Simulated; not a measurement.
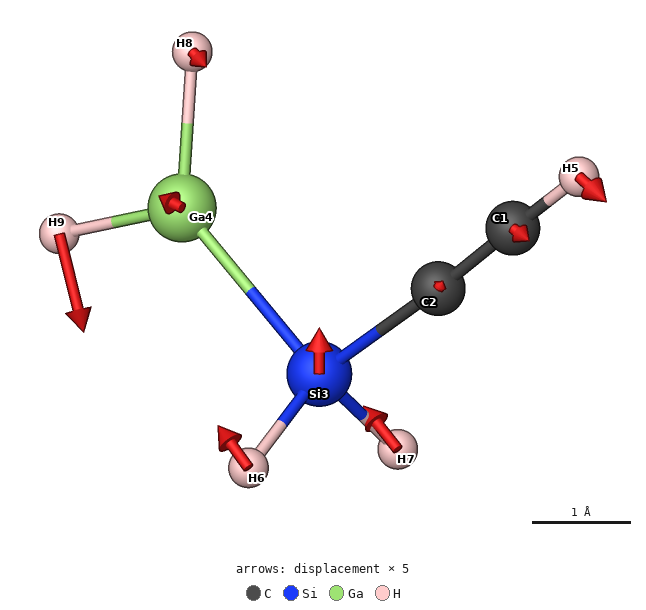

A relaxation of C$_{2}$H$_{5}$GaSi. The starting structure is drawn; red arrows show the displacements, magnified 5 times. The two geometries are superimposed by the best rigid fit.

The picture is a ball-and-stick view, seen from a free direction.

The start comes from GFN2-xTB.

Level of theory: RKS PBE0-D4/def2-TZVP. Settings: force threshold 0.005 eV/Å; at most 150 steps.

Question: Atoms of which element are displaced furthest, and by how much?

Answer: Hydrogen: up to 0.21 Å, against 0.10 Å for silicon.

Question: What happened in the run?

Answer: After 10 accepted moves (12 points after the start) the energy has fallen by 2.74 kcal/mol. Largest force component: 0.98 eV/Å at the start, 0.0018 eV/Å at the end. The line search rejected the trial steps at points 7, 10 of the run, counted from 0. The forces were under the threshold at step 9 (counted from 0), but the run went on from there. The atom that moves furthest after the best rigid fit is H9 (0.21 Å). By element the largest moves are H 0.21 Å, Si 0.10 Å, Ga 0.07 Å, C 0.05 Å. Among the contacts that change: Ga4–H9 1.622 → 1.574 Å, Ga4–H8 1.612 → 1.570 Å, C2–Si3 1.858 → 1.825 Å, C1–H5 1.053 → 1.066 Å. Bond angles that change, for instance: H8–Ga4–H9 106.3° → 119.1°, Si3–Ga4–H9 125.8° → 119.3°, Si3–Ga4–H8 127.8° → 121.6°.

Cost: the PBE0-D4/def2-TZVP relaxation behind this (9 atoms in its input) took 76 s of wall time on 2 threads of Arm Neoverse V1. The command was `dft run in.yaml --threads 2 --pin off --events-out ev --progress --plain --max-ram 4352MiB`. The host was shared, so the time is rough. The program was a development build.
